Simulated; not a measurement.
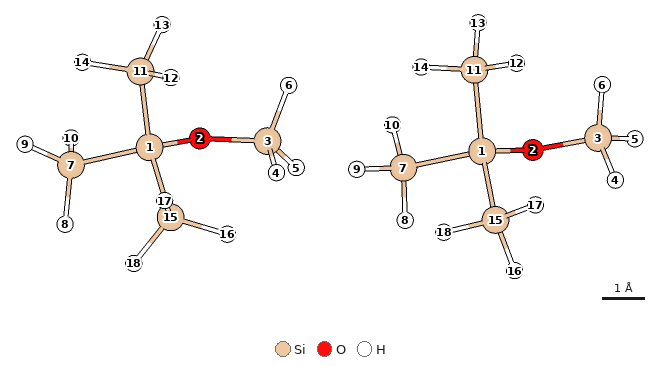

Two geometries of Si$_{5}$H$_{12}$O, drawn at one scale. One is the start of a relaxation, the other its converged end. Style: ball-and-stick. Shown at a tilt.

Theory: RKS revPBE-D4/STO-3G. Settings: no spin polarisation; force threshold 0.02 eV/Å; at most 40 steps.

Which geometry has the lower energy?

The right one is the relaxed one. The run prepares the start of a later molecular dynamics calculation, from a guessed geometry. The energy falls by 48.5 kJ/mol in 27 geometry steps. Largest force component: 1.4 eV/Å at the start, 0.018 eV/Å at the end. The forces were under the threshold at step 22 (counted from 0), but the run went on from there. H18 moves most after the best rigid fit: 1.42 Å. Largest moves by element: H 1.42 Å, O 0.33 Å, Si 0.20 Å. Some distances before and after: Si1–O2 1.680 → 1.748 Å, Si1–Si11 2.218 → 2.281 Å, Si1–Si7 2.220 → 2.269 Å, O2–Si3 1.680 → 1.727 Å. Bond angles that change, for instance: Si1–O2–Si3 125.0° → 113.4°, O2–Si1–Si7 109.5° → 103.9°, O2–Si1–Si11 109.5° → 112.8°. Among other motions, groups turn about Si1–Si15 by about 50°, O2–Si3 by about 35°, Si1–Si7 by about 30°.

Limits of the set-up: STO-3G is a minimal basis, so the numbers are rough.

The revPBE-D4/STO-3G relaxation behind this (18 atoms in its input) took 80 s of wall time on 2 threads of Arm Neoverse V1, with a peak memory of 0.14 GiB. Launch command: `dft run input.yaml --threads 2 --pin off --max-ram 3072MiB --backend cpu --events-out ev --progress --plain --runs-dir out`. The host was shared with other jobs. The program was a development build.
